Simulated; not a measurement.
The input:

```
crystal:
  lattice:
    - [3.9578312892, 0.0, 0.0]
    - [0.0, 3.9578312892, 0.0]
    - [0.0, 0.0, 3.9578312892]
  atoms:
    - { symbol: Sb, position: [0.5, 0.5, 0.5] }
    - { symbol: I, position: [0.0, 0.0, 0.0] }
basis:
  ecutwfc: 420
kpoints:
  mp_grid: { grid: [14, 14, 14] }
  band_path:
    path:
      - [[0.0, 0.0, 0.0], [0.0, 0.5, 0.0], [0.5, 0.5, 0.0], [0.0, 0.0, 0.0], [0.5, 0.5, 0.5], [0.0, 0.5, 0.0]]
      - [[0.5, 0.5, 0.5], [0.5, 0.5, 0.0]]
    npoints: 14
hamiltonian:
  xc: pbe
scf:
  occupations: { method: gaussian, width: 0.1 }
  n_extra_bands: 6
output:
  forces: true
  stress: true
  eigenvalues: true
  populations: true
  dos: { projected: true, de: 0.02, nscf_kmesh: { grid: [17, 17, 17] } }
  bader: true
  write_density: true
  write_potential: true
  elf: true
  volumetric_format: npy
```

Launched with:
```bash
dft run input.yaml --threads 1 --pin off --max-ram 2048MiB --backend cpu --events-out ev --progress --plain --runs-dir out
```

What does the calculation give for the electronic structure? The path is Γ–X–M–Γ–R–X|R–M.

A metal: 3 bands cross the Fermi level along this path. Bands cross the Fermi level on every line of the path. At Γ the nearest levels lie 3.42 eV below and 2.52 eV above the Fermi level. The density of states at the Fermi level is about 1.7 per eV and cell (mean within 0.25 eV), or 0.84 per atom.

The structure is an invented one, so it need not be a known or stable phase.

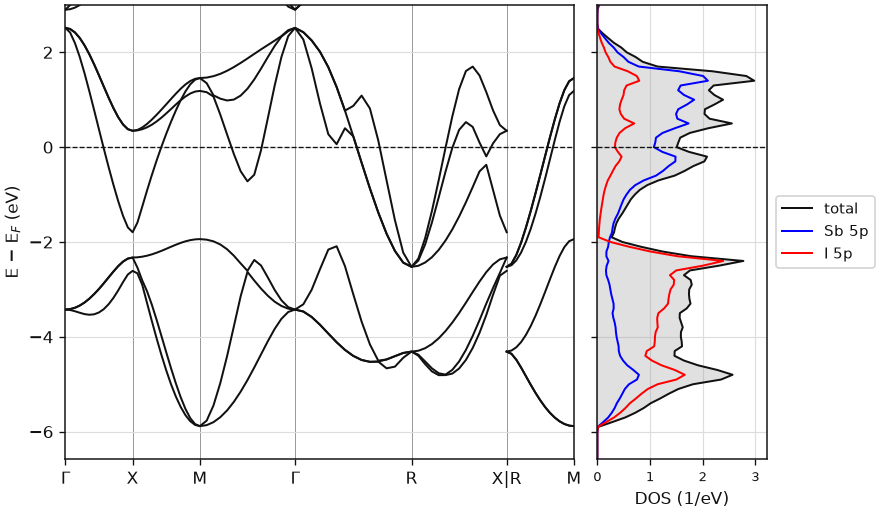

Band structure and density of states. Energies are counted from the Fermi level. The partial curves are projected on Löwdin-orthogonalised atomic shells.

The PBE single point behind this (2 atoms in its input) took 35 s of wall time on one thread of Intel Xeon Platinum 8375C (Ice Lake), with a peak memory of 0.47 GiB. The host was shared, so the time is rough. The program was a development build.
